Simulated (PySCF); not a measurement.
CH$_{7}$GeNO: geometry relaxation

CH$_{7}$GeNO, SMILES [CH3][GeH]([NH2])[OH], computed with PBE0-D3(BJ)/def2-SVPD geometry optimisation, gas phase (PySCF 2.14.0).

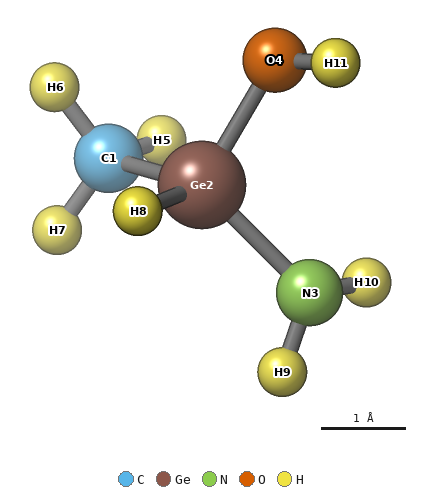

The input geometry (ball-and-stick view, seen at a tilt; atoms are numbered from 1 in the order of the input). Sticks mark near contacts. Bond lengths as drawn: C–Ge 1.98 Å, C–H 1.08 to 1.09 Å, Ge–H 1.51 Å, Ge–N 1.83 Å, Ge–O 1.75 Å, H–N 1.01 Å and H–O 0.95 Å.

Input file:
```
{"job": {"xc": "PBE0", "basis": "def2-SVPD", "d3": "d3bj", "grid": 2, "kind": "geom"}, "charge": 0, "multiplicity": 1}
C     -1.519662    -0.382472    -0.458489
Ge     0.169005    -0.082429     0.522534
N      1.745850    -0.169661    -0.399777
O      0.055951     1.576593     1.059977
H     -1.585024     0.311711    -1.292165
H     -2.365786    -0.204012     0.195742
H     -1.587324    -1.396375    -0.842459
H      0.378678    -0.989355     1.717443
H      2.022038    -1.085237    -0.721345
H      1.821893     0.467791    -1.181394
H      0.864381     1.953447     1.399933
```

The first line tells a small driver script what to run in PySCF; the rest is the geometry in Å.

Launched with:
```bash
OMP_NUM_THREADS=1 python <driver script> task.json out
```

The program's output:
```
step   0  E = -2248.51635474  max force = 0.020322
step   1  E = -2248.51883641  max force = 0.011321
step   2  E = -2248.51924462  max force = 0.003610
step   3  E = -2248.51932321  max force = 0.001009
step   4  E = -2248.51937792  max force = 0.001958
step   5  E = -2248.51945855  max force = 0.003005
step   6  E = -2248.51953224  max force = 0.002483
step   7  E = -2248.51958773  max force = 0.001012
step   8  E = -2248.51961263  max force = 0.000384
step   9  E = -2248.51962273  max force = 0.000495
step  10  E = -2248.51962839  max force = 0.000388
optimisation converged
```

Trajectory as extended XYZ (Å, eV, eV/Å), 10 of the 11 frames kept, from step=0 to step=10:
```
11
Properties=species:S:1:pos:R:3:forces:R:3 step=0 energy=-61185.24650
C    -1.5197   -0.3825   -0.4585    0.8432   0.1477   0.3847
Ge    0.1690   -0.0824    0.5225   -0.5363  -0.7414  -0.6210
N     1.7458   -0.1697   -0.3998    0.0691   0.0868  -0.1599
O     0.0559    1.5766    1.0600   -0.4349   1.0450   0.1435
H    -1.5850    0.3117   -1.2922    0.0209   0.2751  -0.3190
H    -2.3658   -0.2040    0.1957   -0.3559   0.0882   0.3635
H    -1.5873   -1.3964   -0.8425    0.0399  -0.4112  -0.1277
H     0.3787   -0.9894    1.7174   -0.0594  -0.4265   0.3421
H     2.0220   -1.0852   -0.7214    0.1433  -0.2707   0.0050
H     1.8219    0.4678   -1.1814   -0.0029   0.1443  -0.1393
H     0.8644    1.9534    1.3999    0.2731   0.0626   0.1280
11
Properties=species:S:1:pos:R:3:forces:R:3 step=1 energy=-61185.31403
C    -1.4819   -0.2955   -0.3454   -0.1587  -0.0273  -0.0951
Ge    0.1962   -0.0568    0.5821    0.1120   0.4793   0.2629
N     1.7371   -0.1440   -0.4239   -0.1544  -0.0519   0.0458
O     0.1003    1.6696    1.1430    0.0390  -0.5821  -0.1483
H    -1.5542    0.4118   -1.1845    0.0201  -0.0169   0.0329
H    -2.3247   -0.1069    0.3360    0.0542  -0.0032  -0.0037
H    -1.5743   -1.3184   -0.7401    0.0258   0.0388   0.0241
H     0.3837   -1.0398    1.7697    0.0110   0.1316  -0.1489
H     2.0791   -1.0739   -0.6445    0.0250   0.0434   0.0374
H     1.7274    0.4170   -1.2695    0.0199  -0.0123  -0.0069
H     0.9324    1.9775    1.5131    0.0061   0.0006  -0.0003
11
Properties=species:S:1:pos:R:3:forces:R:3 step=2 energy=-61185.32514
C    -1.4882   -0.2941   -0.3468   -0.0251  -0.0147  -0.0276
Ge    0.1952   -0.0506    0.5796   -0.0373   0.1857   0.0410
N     1.7323   -0.1407   -0.4216   -0.0588  -0.0185  -0.0458
O     0.1020    1.6544    1.1417    0.0377  -0.1569  -0.0172
H    -1.5622    0.4134   -1.1842    0.0080   0.0018   0.0057
H    -2.3260   -0.1073    0.3392    0.0121   0.0015   0.0094
H    -1.5761   -1.3166   -0.7397    0.0080   0.0037   0.0040
H     0.3932   -1.0229    1.7580    0.0110  -0.0225   0.0066
H     2.0870   -1.0682   -0.6277    0.0327   0.0161   0.0284
H     1.7282    0.4128   -1.2721    0.0242  -0.0184  -0.0040
H     0.9358    1.9607    1.5095   -0.0123   0.0222  -0.0005
11
Properties=species:S:1:pos:R:3:forces:R:3 step=3 energy=-61185.32728
C    -1.4921   -0.2928   -0.3468    0.0116   0.0025  -0.0019
Ge    0.1928   -0.0457    0.5773   -0.0028  -0.0091  -0.0167
N     1.7283   -0.1406   -0.4259   -0.0457   0.0002  -0.0519
O     0.1020    1.6492    1.1445    0.0164   0.0259   0.0300
H    -1.5682    0.4163   -1.1824   -0.0022   0.0033  -0.0011
H    -2.3267   -0.1085    0.3434   -0.0036   0.0011   0.0036
H    -1.5769   -1.3150   -0.7402    0.0033  -0.0022   0.0002
H     0.3982   -1.0209    1.7526    0.0009  -0.0264   0.0071
H     2.0977   -1.0655   -0.6153    0.0224   0.0068   0.0338
H     1.7313    0.4040   -1.2819    0.0122  -0.0151   0.0009
H     0.9347    1.9603    1.5106   -0.0124   0.0131  -0.0038
11
Properties=species:S:1:pos:R:3:forces:R:3 step=4 energy=-61185.32877
C    -1.4951   -0.2909   -0.3460    0.0227   0.0213   0.0134
Ge    0.1913   -0.0419    0.5748    0.0317  -0.1007  -0.0290
N     1.7228   -0.1411   -0.4330   -0.0319   0.0146  -0.0467
O     0.1013    1.6474    1.1495   -0.0122   0.0961   0.0403
H    -1.5749    0.4208   -1.1789   -0.0076   0.0013  -0.0035
H    -2.3272   -0.1109    0.3482   -0.0097  -0.0009  -0.0032
H    -1.5763   -1.3124   -0.7414    0.0001  -0.0051  -0.0021
H     0.4040   -1.0231    1.7450   -0.0070  -0.0145   0.0008
H     2.1113   -1.0624   -0.5985    0.0142   0.0013   0.0347
H     1.7315    0.3902   -1.2968    0.0012  -0.0116   0.0010
H     0.9323    1.9652    1.5130   -0.0016  -0.0018  -0.0056
11
Properties=species:S:1:pos:R:3:forces:R:3 step=6 energy=-61185.33297
C    -1.5027   -0.2821   -0.3391    0.0179   0.0268   0.0158
Ge    0.1911   -0.0356    0.5661    0.0468  -0.1277  -0.0164
N     1.7006   -0.1412   -0.4660    0.0121   0.0278  -0.0077
O     0.0927    1.6440    1.1697   -0.0541   0.0908   0.0263
H    -1.5991    0.4410   -1.1604   -0.0033  -0.0026  -0.0028
H    -2.3294   -0.1206    0.3662   -0.0048  -0.0032  -0.0072
H    -1.5745   -1.2990   -0.7479   -0.0106  -0.0026  -0.0062
H     0.4278   -1.0357    1.7177   -0.0123   0.0202  -0.0048
H     2.1785   -1.0318   -0.5198    0.0035  -0.0036   0.0165
H     1.7128    0.3220   -1.3662   -0.0229  -0.0028  -0.0072
H     0.9235    1.9798    1.5157    0.0277  -0.0230  -0.0063
11
Properties=species:S:1:pos:R:3:forces:R:3 step=7 energy=-61185.33448
C    -1.5050   -0.2788   -0.3353    0.0071   0.0016  -0.0023
Ge    0.1923   -0.0373    0.5632    0.0115  -0.0521  -0.0033
N     1.6895   -0.1393   -0.4828    0.0217   0.0186   0.0100
O     0.0858    1.6407    1.1796   -0.0314   0.0280   0.0145
H    -1.6071    0.4506   -1.1504    0.0034   0.0001   0.0004
H    -2.3299   -0.1248    0.3736    0.0019   0.0004  -0.0015
H    -1.5772   -1.2922   -0.7529   -0.0100   0.0019  -0.0034
H     0.4399   -1.0397    1.7098   -0.0059   0.0195   0.0004
H     2.2199   -1.0006   -0.4783    0.0032  -0.0005   0.0004
H     1.6916    0.2826   -1.4025   -0.0216  -0.0030  -0.0086
H     0.9212    1.9795    1.5118    0.0200  -0.0145  -0.0067
11
Properties=species:S:1:pos:R:3:forces:R:3 step=8 energy=-61185.33515
C    -1.5050   -0.2789   -0.3339   -0.0007  -0.0137  -0.0120
Ge    0.1930   -0.0406    0.5631   -0.0119   0.0045   0.0027
N     1.6834   -0.1357   -0.4915    0.0198   0.0120   0.0173
O     0.0805    1.6372    1.1863   -0.0047  -0.0139   0.0073
H    -1.6074    0.4548   -1.1451    0.0053   0.0023   0.0022
H    -2.3292   -0.1272    0.3763    0.0033   0.0035   0.0016
H    -1.5805   -1.2898   -0.7573   -0.0046   0.0033   0.0004
H     0.4470   -1.0395    1.7101   -0.0004   0.0087   0.0027
H     2.2463   -0.9752   -0.4568    0.0016   0.0012  -0.0089
H     1.6724    0.2601   -1.4223   -0.0135  -0.0059  -0.0069
H     0.9208    1.9756    1.5069    0.0060  -0.0021  -0.0064
11
Properties=species:S:1:pos:R:3:forces:R:3 step=9 energy=-61185.33543
C    -1.5039   -0.2811   -0.3342   -0.0033  -0.0129  -0.0097
Ge    0.1930   -0.0430    0.5646   -0.0163   0.0225   0.0039
N     1.6813   -0.1313   -0.4936    0.0141   0.0119   0.0158
O     0.0769    1.6342    1.1907    0.0077  -0.0254   0.0044
H    -1.6038    0.4551   -1.1436    0.0035   0.0019   0.0016
H    -2.3282   -0.1286    0.3756    0.0017   0.0037   0.0011
H    -1.5820   -1.2905   -0.7603    0.0004   0.0017   0.0023
H     0.4505   -1.0381    1.7135    0.0014  -0.0011   0.0011
H     2.2578   -0.9612   -0.4510   -0.0006  -0.0002  -0.0091
H     1.6591    0.2526   -1.4292   -0.0058  -0.0075  -0.0056
H     0.9204    1.9727    1.5034   -0.0026   0.0054  -0.0056
11
Properties=species:S:1:pos:R:3:forces:R:3 step=10 energy=-61185.33558
C    -1.5022   -0.2840   -0.3353   -0.0026  -0.0041  -0.0027
Ge    0.1930   -0.0447    0.5666   -0.0109   0.0181   0.0033
N     1.6813   -0.1259   -0.4927    0.0083   0.0141   0.0088
O     0.0735    1.6314    1.1949    0.0090  -0.0200   0.0041
H    -1.5992    0.4537   -1.1437    0.0007  -0.0002  -0.0004
H    -2.3273   -0.1305    0.3734   -0.0004   0.0019  -0.0004
H    -1.5811   -1.2928   -0.7625    0.0030  -0.0010   0.0023
H     0.4527   -1.0377    1.7166    0.0009  -0.0067  -0.0015
H     2.2621   -0.9529   -0.4514   -0.0024  -0.0032  -0.0046
H     1.6496    0.2520   -1.4307   -0.0004  -0.0068  -0.0043
H     0.9187    1.9722    1.5007   -0.0053   0.0078  -0.0045
```

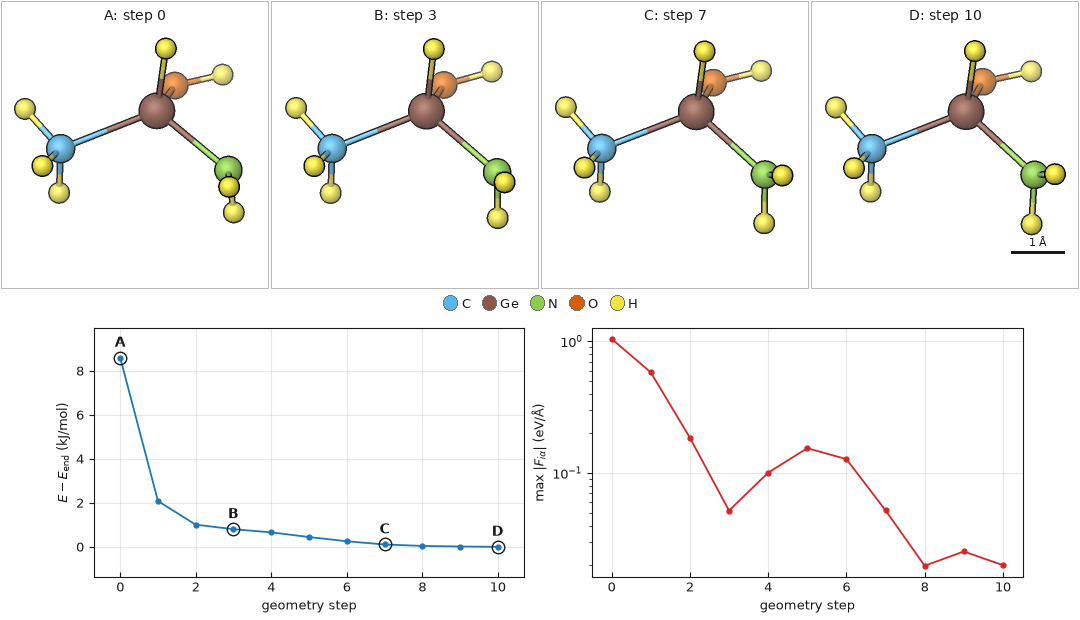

Frames of the relaxation (ball-and-stick view, seen at a tilt) above the curves, on which the letters mark them (steps are counted from 0).

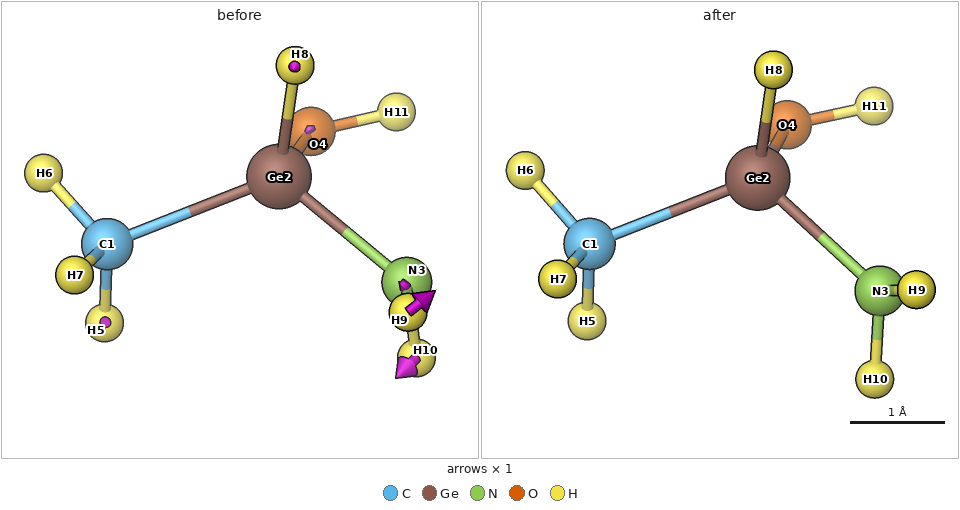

Before (left) and after (right) the relaxation, at one scale (ball-and-stick view, seen at a tilt). The pink arrows give the displacements, at true length. H9 moves most after the best rigid fit: 0.39 Å. By element the largest moves are H 0.39 Å, N 0.12 Å, O 0.09 Å, C 0.05 Å, Ge 0.02 Å. Distances before and after: Ge2–O4 1.748 → 1.794 Å, C1–Ge2 1.976 → 1.935 Å, Ge2–H8 1.515 → 1.541 Å, C1–H6 1.084 → 1.098 Å. Among the angles that change: Ge2–N3–H10 115.1° → 119.7°, H9–N3–H10 107.8° → 111.2°, Ge2–O4–H11 115.4° → 112.6°. After 10 geometry steps the energy has fallen by 8.60 kJ/mol. The largest force component goes from 1 to 0.02 eV/Å. (Atoms are counted from 1 in the order of the input.)

Results in brief:

| quantity | value |
| --- | --- |
| outcome | converged |
| total energy | −2248.519628 hartree |
| dipole moment | 2.08 D |
| point group | C1 |
| hardware | 1 CPU thread, shared host |
| wall time | 2.1 min |
| peak memory | 0.62 GiB |

Hardware used: one thread of Arm Neoverse V2. The machine was shared with other jobs.
